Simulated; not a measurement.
System: KI, space group P6_3/mmc (No. 194) (cell built by us, not taken from a database).

The given structure:
```yaml
crystal:
  lattice:
    - [6.03945, 0.00000, 0.00000]
    - [-3.01973, 5.23032, 0.00000]
    - [0.00000, 0.00000, 7.03912]
  atoms:
    - { symbol: K, position: [0.33333, 0.66667, 0.93750] }
    - { symbol: K, position: [0.66667, 0.33333, 0.43750] }
    - { symbol: I, position: [0.33333, 0.66667, 0.43750] }
    - { symbol: I, position: [0.66667, 0.33333, 0.93750] }
```

Computed with an electronic-structure code: Born effective charges by linear response at the zone centre, in units of the proton charge, Cartesian axes of the given cell; DFT, r2SCAN, plane waves, PAW. Level: r2SCAN, no spin polarisation.

| setting | value |
| --- | --- |
| periodic directions | 3 |
| potentials | PAW |
| wave cutoff | 500 eV |
| k mesh | 6×6×4 |

Describe the result: the mean Born effective charge of each atom. The cases: K 1; K 2; I 1; I 2.

All are equal in size, 1.05 e, and the charges add up to 0.00 e. K 1, K 2, I 1 and I 2 are equally anisotropic; for K 1: its diagonal components run from 1.00 to 1.16 e.

| atom | mean Born effective charge (e) | Born charge xx (e) | Born charge zz (e) |
| --- | --- | --- | --- |
| K 1 | 1.053 | 1.001 | 1.157 |
| K 2 | 1.053 | 1.001 | 1.157 |
| I 1 | −1.053 | −1.001 | −1.157 |
| I 2 | −1.053 | −1.001 | −1.157 |

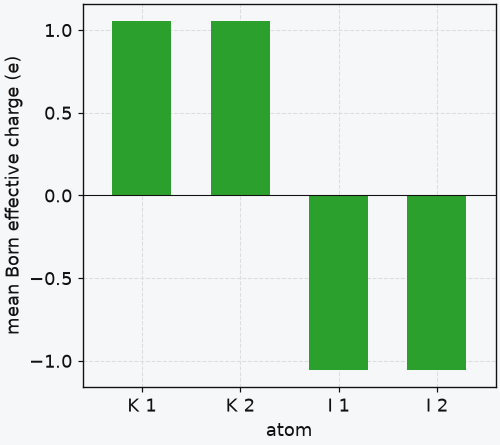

Run time: the run behind this (4 atoms in its input) took 6.1 min on 2 threads of Arm Neoverse V1, with a peak memory of 2 GiB. The command was `dft run input.yaml --threads 2 --pin off --max-ram 2211MiB --backend cpu --events-out ev --progress --plain --runs-dir out`. The host was shared, so the time is rough. The program was a development build.
